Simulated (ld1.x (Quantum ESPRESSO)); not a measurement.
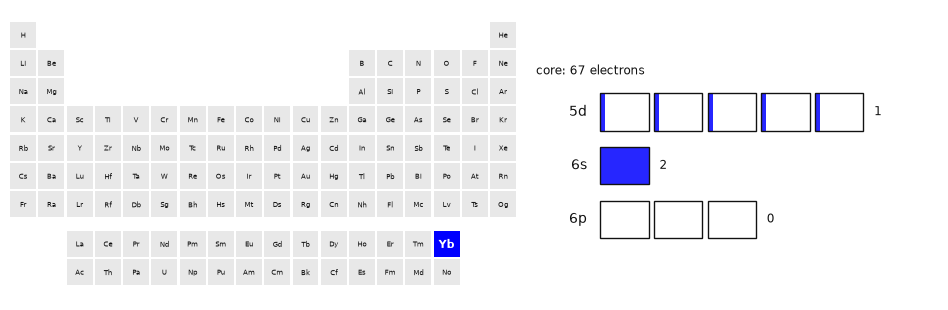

Left, the place of ytterbium in the periodic table; right, the valence shells of the reference configuration: a box for each of the 2l + 1 orbitals, shaded by the share of the shell that is filled, with the electron count at the right.

Pseudopotential generation for Yb (part 1 of 2)

System: ytterbium (Yb, Z = 70), core [Xe] 4f13, reference valence 5d1 6s2 6p0, valence charge 3.
Method: TM potential, LDA (PZ), scalar-relativistic, made with ld1.x (Quantum ESPRESSO) 7.5.

Input:
```
 &input
   title='Yb', zed=70., rel=1, dft='PZ', iswitch=3,
   config='[Xe] 4f13 5d1 6s2 6p0',
   nld=3, rlderiv=4.55, eminld=-2.0, emaxld=5.0, deld=0.02
 /
 &inputp
   pseudotype=2, tm=.true., lloc=2,
   nlcc=.true., new_core_ps=.true., rcore=1.40,
   file_pseudopw='Yb.UPF', file_wfcaegen='ae.wfc', file_wfcncgen='nc.wfc', file_beta='beta', file_chi='chi'
 /
3
6S  1  0   2.00   0.00  2.60  2.60  0.0
6P  2  1   0.00   0.00  4.20  4.20  0.0
5D  3  2   1.00   0.00  2.60  2.60  0.0
 &test
   configts(1)='5d1 6s2 6p0'
 /
```

Input of the test run:
```
 &input
   title='Yb', zed=70., rel=1, dft='PZ', iswitch=2,
   config='[Xe] 4f13 5d1 6s2 6p0'
 /
 &test
   file_pseudo='Yb.UPF', nconf=10,
   configts(1)='5d1 6s2 6p0',
   configts(2)='5d1 6s1 6p0',
   configts(3)='5d1 6s0 6p0',
   configts(4)='5d1 6s1.5 6p0',
   configts(5)='5d1.5 6s1.5 6p0',
   configts(6)='5d1 6s0 6p2',
   configts(7)='5d2 6s1 6p0',
   configts(8)='5d2 6s0 6p0',
   configts(9)='5d1 6s2 6p0', lsdts(9)=1,
   configts(10)='5d1 6s1 6p0', lsdts(10)=1
 /
```

Hardware: 1 CPU thread, shared host.

Run as:
```bash
ld1.x < Yb.in > Yb.out
```

Output:
```
     Program LD1 v.7.5
     --------------------------- All-electron run ----------------------------

     Yb
     scalar relativistic calculation

     atomic number is 70.00
     dft =PZ   lsd =0 sic =0 latt =0  beta=0.20 tr2=1.0E-14
     Exchange-correlation= PZ
                           (   1   1   0   0   0   0   0)
     mesh =1269 r(mesh) =  99.63413 a.u. xmin = -7.00 dx = 0.01250
     1 Ry =  13.60569312 eV, c = 137.03599908

     n l     nl                  e(Ry)          e(Ha)          e(eV)
     1 0     1S 1( 2.00)     -4498.0275     -2249.0137    -61198.7815
     2 0     2S 1( 2.00)      -762.6126      -381.3063    -10375.8726
     2 1     2P 1( 6.00)      -672.4248      -336.2124     -9148.8051
     3 0     3S 1( 2.00)      -172.3192       -86.1596     -2344.5223
     3 1     3P 1( 6.00)      -145.1376       -72.5688     -1974.6982
     4 0     4S 1( 2.00)       -34.3103       -17.1551      -466.8154
     4 1     4P 1( 6.00)       -25.3748       -12.6874      -345.2413
     3 2     3D 1(10.00)      -111.9850       -55.9925     -1523.6341
     5 0     5S 1( 2.00)        -4.3709        -2.1854       -59.4691
     5 1     5P 1( 6.00)        -2.2885        -1.1443       -31.1371
     4 2     4D 1(10.00)       -13.6131        -6.8066      -185.2159
     4 3     4F 1(13.00)        -0.7202        -0.3601        -9.7983
     5 2     5D 1( 1.00)        -0.1493        -0.0746        -2.0308
     6 0     6S 1( 2.00)        -0.3471        -0.1736        -4.7229
     6 1     6P 1( 0.00)        -0.1026        -0.0513        -1.3958

     final scf error:  4.7E-15 reached in  34 iterations

     Etot =  -28101.983135 Ry,  -14050.991568 Ha, -382346.958689 eV

     Ekin =   30621.692928 Ry,   15310.846464 Ha,  416629.356884 eV
     Encl =  -69163.028570 Ry,  -34581.514285 Ha, -941010.942178 eV
     Eh   =   11006.854863 Ry,    5503.427431 Ha,  149755.889509 eV
     Exc  =    -567.502356 Ry,    -283.751178 Ha,   -7721.262904 eV

     normalization and overlap integrals

     s(1S/1S) =  1.000000  <r> =   0.0197  <r2> =    0.0005  r(max) =   0.0125
     s(2S/2S) =  1.000000  <r> =   0.0834  <r2> =    0.0082  r(max) =   0.0708
     s(2P/2P) =  1.000000  <r> =   0.0742  <r2> =    0.0067  r(max) =   0.0572
     s(3S/3S) =  1.000000  <r> =   0.2169  <r2> =    0.0538  r(max) =   0.1997
     s(3P/3P) =  1.000000  <r> =   0.2164  <r2> =    0.0543  r(max) =   0.1972
     s(4S/4S) =  1.000000  <r> =   0.4878  <r2> =    0.2687  r(max) =   0.4557
     s(4P/4P) =  1.000000  <r> =   0.5179  <r2> =    0.3053  r(max) =   0.4790
     s(3D/3D) =  1.000000  <r> =   0.1962  <r2> =    0.0451  r(max) =   0.1595
     s(5S/5S) =  1.000000  <r> =   1.1914  <r2> =    1.5998  r(max) =   1.0661
     s(5P/5P) =  1.000000  <r> =   1.4171  <r2> =    2.2908  r(max) =   1.2080
     s(4D/4D) =  1.000000  <r> =   0.5587  <r2> =    0.3626  r(max) =   0.4912
     s(4F/4F) =  1.000000  <r> =   0.7408  <r2> =    0.7313  r(max) =   0.4790
     s(5D/5D) =  1.000000  <r> =   2.8605  <r2> =   10.4025  r(max) =   1.8711
     s(6S/6S) =  1.000000  <r> =   3.6550  <r2> =   15.2439  r(max) =   3.0465
     s(6P/6P) =  1.000000  <r> =   5.3257  <r2> =   32.8816  r(max) =   4.3232

     ------------------------ End of All-electron run ------------------------

     --------------------- Generating NC pseudopotential ---------------------

      Generating local pot.: lloc=2, matching radius rcloc =   2.6000

      Computing core charge for nlcc:

       r > 1.40 : true rho core
      Core charge pseudized with two Bessel functions
      Integrated core pseudo-charge :  18.87

      Wfc   6S  rcut= 2.590  Using Troullier-Martins method

      Wfc   6P  rcut= 4.164  Using Troullier-Martins method

     ------------------- End of pseudopotential generation -------------------

     --------------------------- All-electron run ----------------------------

     Yb
     scalar relativistic calculation

     atomic number is 70.00
     dft =PZ   lsd =0 sic =0 latt =0  beta=0.20 tr2=1.0E-14
     Exchange-correlation= PZ
                           (   1   1   0   0   0   0   0)
     mesh =1269 r(mesh) =  99.63413 a.u. xmin = -7.00 dx = 0.01250
     1 Ry =  13.60569312 eV, c = 137.03599908

     n l     nl                  e(Ry)          e(Ha)          e(eV)
     1 0     1S 1( 2.00)     -4498.0275     -2249.0137    -61198.7815
     2 0     2S 1( 2.00)      -762.6126      -381.3063    -10375.8726
     2 1     2P 1( 6.00)      -672.4248      -336.2124     -9148.8051
     3 0     3S 1( 2.00)      -172.3192       -86.1596     -2344.5223
     3 1     3P 1( 6.00)      -145.1376       -72.5688     -1974.6982
     4 0     4S 1( 2.00)       -34.3103       -17.1551      -466.8154
     4 1     4P 1( 6.00)       -25.3748       -12.6874      -345.2413
     3 2     3D 1(10.00)      -111.9850       -55.9925     -1523.6341
     5 0     5S 1( 2.00)        -4.3709        -2.1854       -59.4691
     5 1     5P 1( 6.00)        -2.2885        -1.1443       -31.1371
     4 2     4D 1(10.00)       -13.6131        -6.8066      -185.2159
     4 3     4F 1(13.00)        -0.7202        -0.3601        -9.7983
     5 2     5D 1( 1.00)        -0.1493        -0.0746        -2.0308
     6 0     6S 1( 2.00)        -0.3471        -0.1736        -4.7229
     6 1     6P 1( 0.00)        -0.1026        -0.0513        -1.3958

     final scf error:  4.7E-15 reached in  34 iterations

     Etot =  -28101.983135 Ry,  -14050.991568 Ha, -382346.958689 eV

     Ekin =   30621.692928 Ry,   15310.846464 Ha,  416629.356884 eV
     Encl =  -69163.028570 Ry,  -34581.514285 Ha, -941010.942178 eV
     Eh   =   11006.854863 Ry,    5503.427431 Ha,  149755.889509 eV
     Exc  =    -567.502356 Ry,    -283.751178 Ha,   -7721.262904 eV

     normalization and overlap integrals

     s(1S/1S) =  1.000000  <r> =   0.0197  <r2> =    0.0005  r(max) =   0.0125
     s(2S/2S) =  1.000000  <r> =   0.0834  <r2> =    0.0082  r(max) =   0.0708
     s(2P/2P) =  1.000000  <r> =   0.0742  <r2> =    0.0067  r(max) =   0.0572
     s(3S/3S) =  1.000000  <r> =   0.2169  <r2> =    0.0538  r(max) =   0.1997
     s(3P/3P) =  1.000000  <r> =   0.2164  <r2> =    0.0543  r(max) =   0.1972
     s(4S/4S) =  1.000000  <r> =   0.4878  <r2> =    0.2687  r(max) =   0.4557
     s(4P/4P) =  1.000000  <r> =   0.5179  <r2> =    0.3053  r(max) =   0.4790
     s(3D/3D) =  1.000000  <r> =   0.1962  <r2> =    0.0451  r(max) =   0.1595
     s(5S/5S) =  1.000000  <r> =   1.1914  <r2> =    1.5998  r(max) =   1.0661
     s(5P/5P) =  1.000000  <r> =   1.4171  <r2> =    2.2908  r(max) =   1.2080
     s(4D/4D) =  1.000000  <r> =   0.5587  <r2> =    0.3626  r(max) =   0.4912
     s(4F/4F) =  1.000000  <r> =   0.7408  <r2> =    0.7313  r(max) =   0.4790
     s(5D/5D) =  1.000000  <r> =   2.8605  <r2> =   10.4025  r(max) =   1.8711
     s(6S/6S) =  1.000000  <r> =   3.6550  <r2> =   15.2439  r(max) =   3.0465
     s(6P/6P) =  1.000000  <r> =   5.3257  <r2> =   32.8816  r(max) =   4.3232

     ------------------------ End of All-electron run ------------------------

     Computing logarithmic derivative in   4.57348
     Computing logarithmic derivative in   4.57348
     Computing the partial wave expansion
     R is outside the sphere for l=    0 j= 0.00
     R is outside the sphere for l=    1 j= 0.00
       no projector for channel:   2

     ---------------------- Testing the pseudopotential ----------------------

     Yb
     scalar relativistic calculation

     atomic number is 70.00   valence charge is  3.00
     dft =PZ   lsd =0 sic =0 latt =0  beta=0.20 tr2=1.0E-14
     mesh =1269 r(mesh) =  99.63413 xmin = -7.00 dx = 0.01250

     n l     nl             e AE (Ry)        e PS (Ry)    De AE-PS (Ry)
     3 2     5D   1( 1.00)       -0.14926       -0.14926       -0.00000
     1 0     6S   1( 2.00)       -0.34712       -0.34712       -0.00000
     2 1     6P   1( 0.00)       -0.10259       -0.10259       -0.00000

     eps = 6.6E-15  iter =  7

     Etot =  -28101.983135 Ry,  -14050.991568 Ha, -382346.958689 eV
     Etotps =   -34.703196 Ry,     -17.351598 Ha,    -472.161032 eV

     Ekin =       2.226920 Ry,       1.113460 Ha,      30.298785 eV
     Encl =      -6.703659 Ry,      -3.351830 Ha,     -91.207930 eV
     Ehrt =       2.392301 Ry,       1.196151 Ha,      32.548914 eV
     Ecxc =     -33.264150 Ry,     -16.632075 Ha,    -452.581823 eV
     (Ecc =     -31.647734 Ry,     -15.823867 Ha,    -430.589356 eV)
     Epseu=       0.645393 Ry,       0.322697 Ha,       8.781022 eV

     ---------------------- End of pseudopotential test ----------------------
```

Output of the test run (extracts):
```
     ---------------------- Testing the pseudopotential ----------------------

     Yb
     scalar relativistic calculation

     atomic number is 70.00   valence charge is  3.00
     dft =PZ   lsd =0 sic =0 latt =0  beta=0.20 tr2=1.0E-14
     mesh =1269 r(mesh) =  99.63413 xmin = -7.00 dx = 0.01250

     n l     nl             e AE (Ry)        e PS (Ry)    De AE-PS (Ry)
     3 2     5D   1( 1.00)       -0.14926       -0.14926       -0.00000
     1 0     6S   1( 2.00)       -0.34712       -0.34712        0.00000
     2 1     6P   1( 0.00)       -0.10259       -0.10259       -0.00000

     eps = 2.8E-15  iter =  7

     Etot =  -28101.983135 Ry,  -14050.991568 Ha, -382346.958688 eV
     Etotps =   -34.703196 Ry,     -17.351598 Ha,    -472.161034 eV

     Ekin =       2.226919 Ry,       1.113460 Ha,      30.298783 eV
     Encl =      -6.703659 Ry,      -3.351830 Ha,     -91.207931 eV
     Ehrt =       2.392301 Ry,       1.196151 Ha,      32.548915 eV
     Ecxc =     -33.264150 Ry,     -16.632075 Ha,    -452.581824 eV
     (Ecc =     -31.647734 Ry,     -15.823867 Ha,    -430.589356 eV)
     Epseu=       0.645393 Ry,       0.322697 Ha,       8.781022 eV

     ---------------------- End of pseudopotential test ----------------------

     ---------------------- Testing the pseudopotential ----------------------

     Yb
     scalar relativistic calculation

     atomic number is 70.00   valence charge is  3.00
     dft =PZ   lsd =0 sic =0 latt =0  beta=0.20 tr2=1.0E-14
     mesh =1269 r(mesh) =  99.63413 xmin = -7.00 dx = 0.01250

     n l     nl             e AE (Ry)        e PS (Ry)    De AE-PS (Ry)
     3 2     5D   1( 1.00)       -0.60512       -0.60676        0.00164
     1 0     6S   1( 1.00)       -0.76098       -0.76220        0.00122
     2 1     6P   1( 0.00)       -0.45051       -0.58546        0.13495  !

     eps = 7.3E-15  iter =  8

     Etot =  -28101.434051 Ry,  -14050.717026 Ha, -382339.488019 eV
     Etotps =   -34.153479 Ry,     -17.076739 Ha,    -464.681750 eV
     dEtot_ae =       0.549084 Ry
     dEtot_ps =       0.549717 Ry,   Delta E=      -0.000633 Ry

     Ekin =       2.389166 Ry,       1.194583 Ha,      32.506260 eV
     Encl =      -5.232437 Ry,      -2.616218 Ha,     -71.190931 eV
     Ehrt =       1.229629 Ry,       0.614815 Ha,      16.729961 eV
     Ecxc =     -32.940071 Ry,     -16.470035 Ha,    -448.172492 eV
     (Ecc =     -31.647734 Ry,     -15.823867 Ha,    -430.589356 eV)
     Epseu=       0.400233 Ry,       0.200117 Ha,       5.445452 eV

     ---------------------- End of pseudopotential test ----------------------

     ---------------------- Testing the pseudopotential ----------------------

     Yb
     scalar relativistic calculation

     atomic number is 70.00   valence charge is  3.00
     dft =PZ   lsd =0 sic =0 latt =0  beta=0.20 tr2=1.0E-14
     mesh =1269 r(mesh) =  99.63413 xmin = -7.00 dx = 0.01250

     n l     nl             e AE (Ry)        e PS (Ry)    De AE-PS (Ry)
     3 2     5D   1( 1.00)       -1.12933       -1.13878        0.00945  !
     1 0     6S   1( 0.00)       -1.20988       -1.21681        0.00693  !
     2 1     6P   1( 0.00)       -0.83128       -0.83128        0.00000

     eps = 7.3E-15  iter =  4

     Etot =  -28100.449470 Ry,  -14050.224735 Ha, -382326.092101 eV
     Etotps =   -33.165212 Ry,     -16.582606 Ha,    -451.235701 eV
     dEtot_ae =       1.533666 Ry
     dEtot_ps =       1.537984 Ry,   Delta E=      -0.004318 Ry

     Ekin =       2.445543 Ry,       1.222772 Ha,      33.273308 eV
     Encl =      -3.442325 Ry,      -1.721163 Ha,     -46.835220 eV
     Ehrt =       0.401143 Ry,       0.200572 Ha,       5.457833 eV
     Ecxc =     -32.569574 Ry,     -16.284787 Ha,    -443.131623 eV
     (Ecc =     -31.647734 Ry,     -15.823867 Ha,    -430.589356 eV)

     ---------------------- End of pseudopotential test ----------------------

     ---------------------- Testing the pseudopotential ----------------------

     Yb
     scalar relativistic calculation

     atomic number is 70.00   valence charge is  3.00
     dft =PZ   lsd =0 sic =0 latt =0  beta=0.20 tr2=1.0E-14
     mesh =1269 r(mesh) =  99.63413 xmin = -7.00 dx = 0.01250

     n l     nl             e AE (Ry)        e PS (Ry)    De AE-PS (Ry)
     3 2     5D   1( 1.00)       -0.36635       -0.36668        0.00033
     1 0     6S   1( 1.50)       -0.54690       -0.54726        0.00036
     2 1     6P   1( 0.00)       -0.26881       -0.32272        0.05391  !

     eps = 2.4E-15  iter =  9

     Etot =  -28101.760414 Ry,  -14050.880207 Ha, -382343.928403 eV
     Etotps =   -34.480320 Ry,     -17.240160 Ha,    -469.128652 eV
     dEtot_ae =       0.222722 Ry
     dEtot_ps =       0.222876 Ry,   Delta E=      -0.000154 Ry

     Ekin =       2.325683 Ry,       1.162841 Ha,      31.642528 eV
     Encl =      -6.014574 Ry,      -3.007287 Ha,     -81.832452 eV
     Ehrt =       1.780950 Ry,       0.890475 Ha,      24.231063 eV
     Ecxc =     -33.111505 Ry,     -16.555753 Ha,    -450.504978 eV
     (Ecc =     -31.647734 Ry,     -15.823867 Ha,    -430.589356 eV)
     Epseu=       0.539126 Ry,       0.269563 Ha,       7.335188 eV

     ---------------------- End of pseudopotential test ----------------------

     ---------------------- Testing the pseudopotential ----------------------

     Yb
     scalar relativistic calculation

     atomic number is 70.00   valence charge is  3.00
     dft =PZ   lsd =0 sic =0 latt =0  beta=0.20 tr2=1.0E-14
     mesh =1269 r(mesh) =  99.63413 xmin = -7.00 dx = 0.01250

     n l     nl             e AE (Ry)        e PS (Ry)    De AE-PS (Ry)
     3 2     5D   1( 1.50)       -0.12798       -0.12620       -0.00178
     1 0     6S   1( 1.50)       -0.33580       -0.33648        0.00068
     2 1     6P   1( 0.00)       -0.09952       -0.09994        0.00042

     eps = 8.3E-15  iter =  9

     Etot =  -28101.881703 Ry,  -14050.940851 Ha, -382345.578624 eV
     Etotps =   -34.600984 Ry,     -17.300492 Ha,    -470.770366 eV
     dEtot_ae =       0.101433 Ry
     dEtot_ps =       0.102212 Ry,   Delta E=      -0.000779 Ry

     Ekin =       2.849577 Ry,       1.424788 Ha,      38.770466 eV
     Encl =      -6.990071 Ry,      -3.495035 Ha,     -95.104760 eV
     Ehrt =       2.429852 Ry,       1.214926 Ha,      33.059823 eV
     Ecxc =     -33.358901 Ry,     -16.679450 Ha,    -453.870968 eV
     (Ecc =     -31.647734 Ry,     -15.823867 Ha,    -430.589356 eV)
     Epseu=       0.468559 Ry,       0.234280 Ha,       6.375072 eV

     ---------------------- End of pseudopotential test ----------------------

     ---------------------- Testing the pseudopotential ----------------------

     Yb
     scalar relativistic calculation

     atomic number is 70.00   valence charge is  3.00
     dft =PZ   lsd =0 sic =0 latt =0  beta=0.20 tr2=1.0E-14
     mesh =1269 r(mesh) =  99.63413 xmin = -7.00 dx = 0.01250

     n l     nl             e AE (Ry)        e PS (Ry)    De AE-PS (Ry)
     3 2     5D   1( 1.00)       -0.30716       -0.59842        0.29126  !
     1 0     6S   1( 0.00)       -0.46598       -0.46598        0.00000
     2 1     6P   1( 2.00)       -0.18864       -0.18864        0.00000

     eps = 8.7E-15  iter = 27

     Etot =  -28101.461825 Ry,  -14050.730913 Ha, -382339.865903 eV
     Etotps =   -32.746564 Ry,     -16.373282 Ha,    -445.539694 eV
     dEtot_ae =       0.521310 Ry
     dEtot_ps =       1.956632 Ry,   Delta E=      -1.435322 Ry

     Ekin =       0.401059 Ry,       0.200529 Ha,       5.456683 eV
     Encl =      -1.400912 Ry,      -0.700456 Ha,     -19.060372 eV
     Ehrt =       0.163811 Ry,       0.081906 Ha,       2.228765 eV
     Ecxc =     -31.910522 Ry,     -15.955261 Ha,    -434.164770 eV
     (Ecc =     -31.647734 Ry,     -15.823867 Ha,    -430.589356 eV)

     ---------------------- End of pseudopotential test ----------------------

     ---------------------- Testing the pseudopotential ----------------------

     Yb
     scalar relativistic calculation

     atomic number is 70.00   valence charge is  3.00
     dft =PZ   lsd =0 sic =0 latt =0  beta=0.20 tr2=1.0E-14
     mesh =1269 r(mesh) =  99.63413 xmin = -7.00 dx = 0.01250

     n l     nl             e AE (Ry)        e PS (Ry)    De AE-PS (Ry)
     3 2     5D   1( 2.00)       -0.11313       -0.11127       -0.00185
     1 0     6S   1( 1.00)       -0.32834       -0.33036        0.00202
     2 1     6P   1( 0.00)       -0.09895       -0.09895        0.00000

     eps = 6.3E-16  iter =  9

     Etot =  -28101.775964 Ry,  -14050.887982 Ha, -382344.139978 eV
     Etotps =   -34.493514 Ry,     -17.246757 Ha,    -469.308162 eV
     dEtot_ae =       0.207171 Ry
     dEtot_ps =       0.209682 Ry,   Delta E=      -0.002511 Ry

     Ekin =       3.397445 Ry,       1.698723 Ha,      46.224598 eV
     Encl =      -7.215975 Ry,      -3.607987 Ha,     -98.178337 eV
     Ehrt =       2.454917 Ry,       1.227458 Ha,      33.400843 eV
     Ecxc =     -33.434659 Ry,     -16.717329 Ha,    -454.901703 eV
     (Ecc =     -31.647734 Ry,     -15.823867 Ha,    -430.589356 eV)
     Epseu=       0.304758 Ry,       0.152379 Ha,       4.146438 eV

     ---------------------- End of pseudopotential test ----------------------

     ---------------------- Testing the pseudopotential ----------------------

     Yb
     scalar relativistic calculation

     atomic number is 70.00   valence charge is  3.00
     dft =PZ   lsd =0 sic =0 latt =0  beta=0.20 tr2=1.0E-14
     mesh =1269 r(mesh) =  99.63413 xmin = -7.00 dx = 0.01250

     n l     nl             e AE (Ry)        e PS (Ry)    De AE-PS (Ry)
     3 2     5D   1( 2.00)       -0.52295       -0.51809       -0.00486
     1 0     6S   1( 0.00)       -0.70788       -0.70983        0.00196
     2 1     6P   1( 0.00)       -0.41530       -0.41530        0.00000

     eps = 1.5E-16  iter =  7

     Etot =  -28101.263063 Ry,  -14050.631531 Ha, -382337.161604 eV
     Etotps =   -33.978564 Ry,     -16.989282 Ha,    -462.301921 eV
     dEtot_ae =       0.720072 Ry
     dEtot_ps =       0.724631 Ry,   Delta E=      -0.004559 Ry

     Ekin =       3.871622 Ry,       1.935811 Ha,      52.676096 eV
     Encl =      -6.010845 Ry,      -3.005422 Ha,     -81.781706 eV
     Ehrt =       1.374869 Ry,       0.687435 Ha,      18.706048 eV
     Ecxc =     -33.214211 Ry,     -16.607105 Ha,    -451.902358 eV
     (Ecc =     -31.647734 Ry,     -15.823867 Ha,    -430.589356 eV)

     ---------------------- End of pseudopotential test ----------------------
```

(Continued in part 2.) Outcome of the run: generated, with a ghost state.

The calculation behind this took 2.6 s (wall time) on one thread (processor not recorded).
